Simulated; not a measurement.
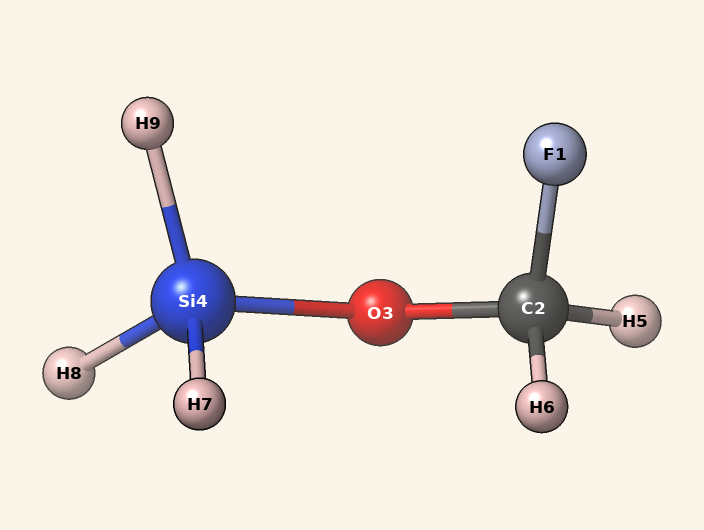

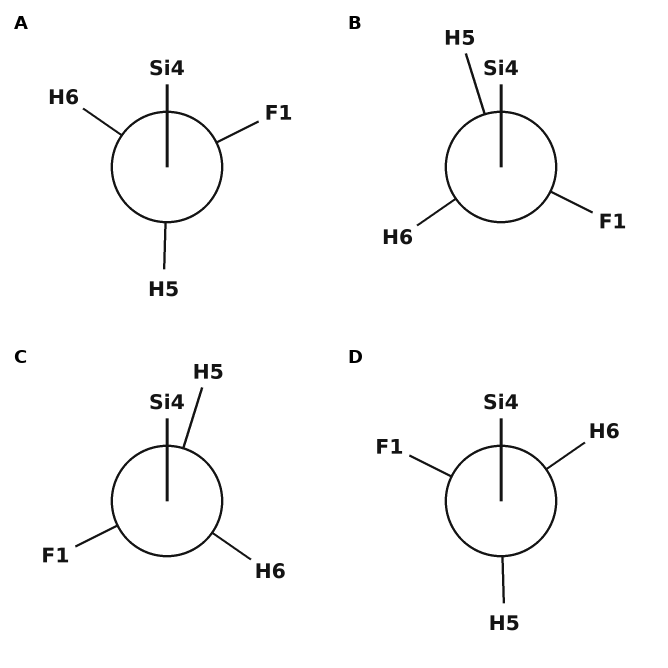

Atoms fade into the background with distance from the viewer. Bonds that would overlap in a projection are set slightly apart. The computed structure is the end point of a PBE0-D4/def2-TZVP optimisation.

**Which Newman projection shows the view along O3–C2, with O3 in front?**

D. The torsion angle Si4–O3–C2–F1 is −64°, synclinal (gauche).

Run time: the PBE0-D4/def2-TZVP relaxation behind this (9 atoms in its input) took 45 s of wall time on 2 threads of Arm Neoverse V1. The host was shared, and the program was a development build.
